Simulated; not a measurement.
```xyz
8
charge 0, multiplicity 1
C    -0.5949    1.5791   -0.8208
Si    0.6242    0.4936   -0.2845
C     0.2364   -1.0016    0.5906
Si    0.0329   -2.6269    0.8115
H    -0.3691    2.5388   -1.2730
H    -1.6477    1.3433   -0.7144
H     2.0447    0.8709   -0.4506
H    -0.3265   -3.1973    2.1412
```

Describe the molecule in this file.

It has 8 atoms: 2 carbon, 4 hydrogen and 2 silicon (C₂H₄Si₂). The point group is C1. Coordination: 1 C trigonal planar; 1 Si trigonal planar; 1 C bent; 1 Si bent.

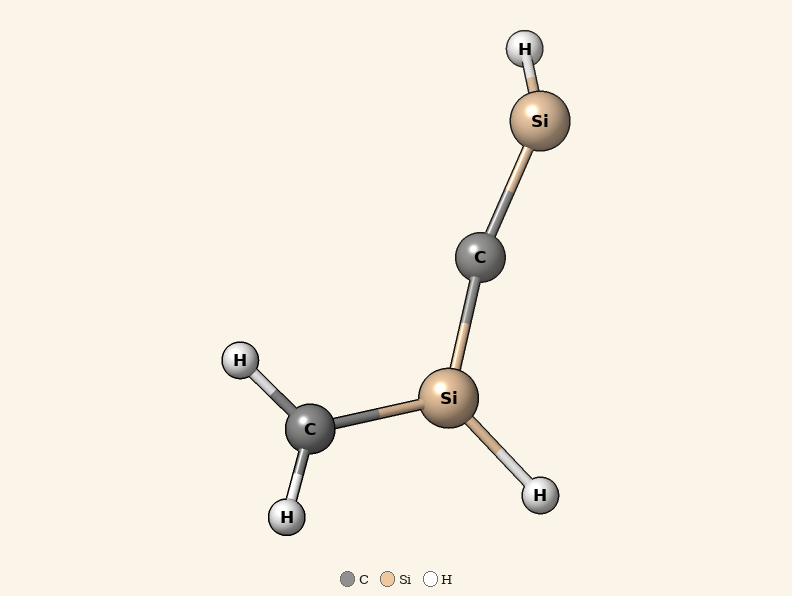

The picture comes from a calculation with the program.

The PBE-D4/def2-TZVPP run behind this (8 atoms in its input) took 8 s of wall time on 2 threads of AMD EPYC 7571. The host was shared, so the time is rough. The program was a development build.
